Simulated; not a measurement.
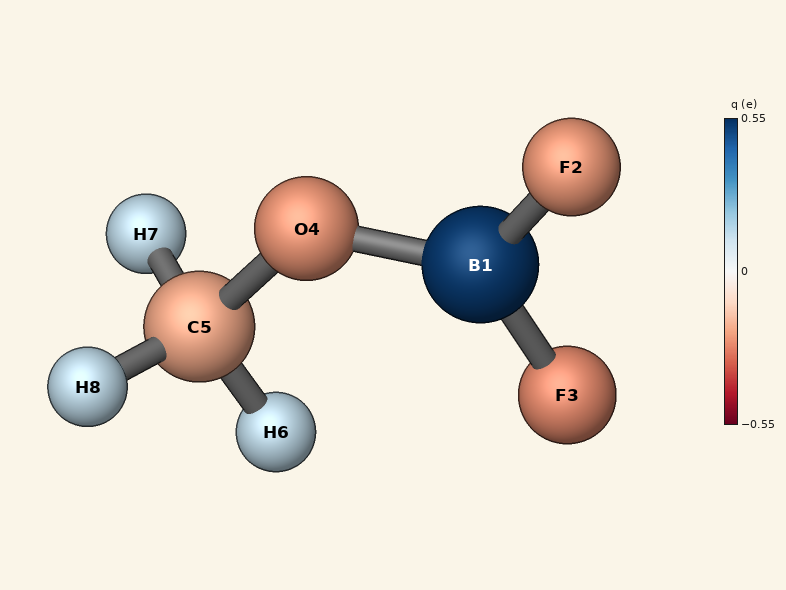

Atoms are coloured by their Mulliken charges. The geometry was computed by an optimisation with PBE0-D4/def2-TZVP. Properties computed with RKS PBE0-D4/def2-TZVP.

Give the Mulliken charges atom by atom.

| atom | value (e) |
| --- | --- |
| B1 | 0.53 |
| F2 | −0.24 |
| F3 | −0.26 |
| O4 | −0.24 |
| C5 | −0.21 |
| H6 | 0.13 |
| H7 | 0.14 |
| H8 | 0.14 |

Mulliken values depend strongly on the basis set and can even reverse the polarity of a bond.

The PBE0-D4/def2-TZVP vibrational analysis behind this (8 atoms in its input) took 34 s of wall time on 8 threads of Arm Neoverse V1. The host was shared, so the time is rough. The program was a development build.
